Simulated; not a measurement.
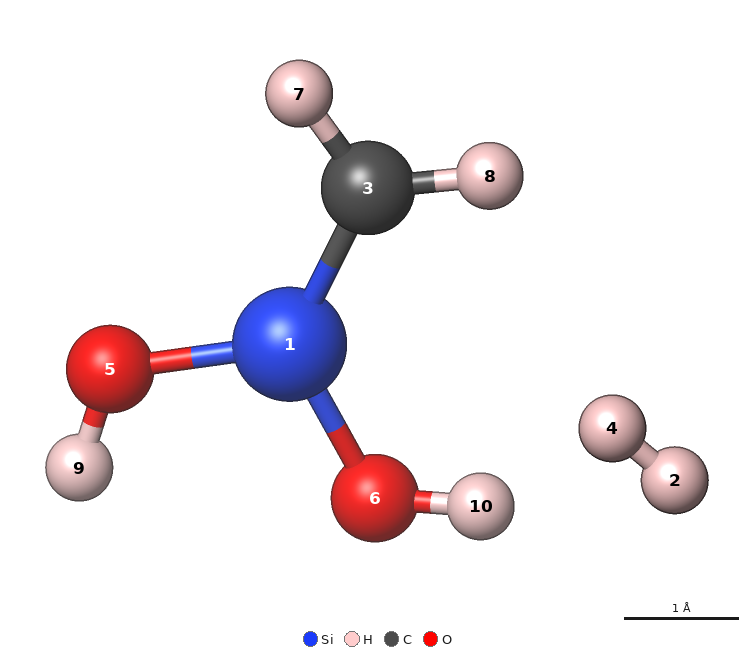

Atoms carry their numbers in the input. The computed structure is the end point of a PBE0-D4/def2-TZVP optimisation.

> Describe the coordination of atom 5.

O5 has 2 neighbours (Si1 at 1.62, H9 at 0.96 Å); the arrangement is bent.

> What is the geometry at C3?

C3 has 3 neighbours (Si1 at 1.68, H7 at 1.08, H8 at 1.08 Å); the arrangement is trigonal planar.

> Describe the coordination of atom 1.

Si1 has 3 neighbours (C3 at 1.68, O5 at 1.62, O6 at 1.63 Å); the arrangement is trigonal planar.

> Describe the coordination of atom 6.

O6 has 2 neighbours (Si1 at 1.63, H10 at 0.96 Å); the arrangement is bent.

Run time: the PBE0-D4/def2-TZVP run behind this (10 atoms in its input) took 35 s of wall time on 4 threads of Arm Neoverse V2. The host was shared, and the program was a development build.
